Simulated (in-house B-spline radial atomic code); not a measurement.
Ts⁹⁹⁺ (Z = 117), configuration [Ne] 3s2 3p6. All runs are linear response, non-relativistic, without spin-orbit coupling, computed with an in-house B-spline radial code. Wanted, and plotted below: the lowest ¹P (full response) and ³P (Tamm-Dancoff) excitations, 3p→3d, by B97-1, LC-wPBE, PBE, PBE0, TDHF and exchange-only LDA.

The ¹P energy runs from 503.2 eV (TDHF) to 510.7 eV (LC-wPBE), the ³P energy from 376.9 eV (TDHF) to 384.7 eV (LC-wPBE). The gap between the two (full singlet less Tamm-Dancoff triplet) is smallest for exchange-only LDA (125.8 eV) and largest for TDHF (126.3 eV). Relativity, absent here, matters at this nuclear charge. Spin-orbit splitting, absent here, is large and would split and mix these terms.

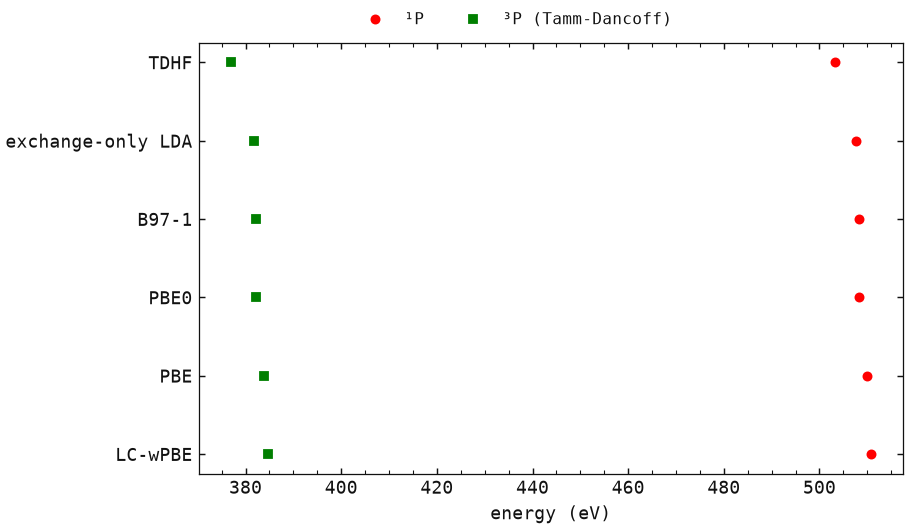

Run times: 6 timed runs behind this took 0.4 to 0.8 s of wall time each (median 0.5 s), on one thread of Intel Xeon Platinum 8375C (Ice Lake). The hosts were shared, so the times are rough.
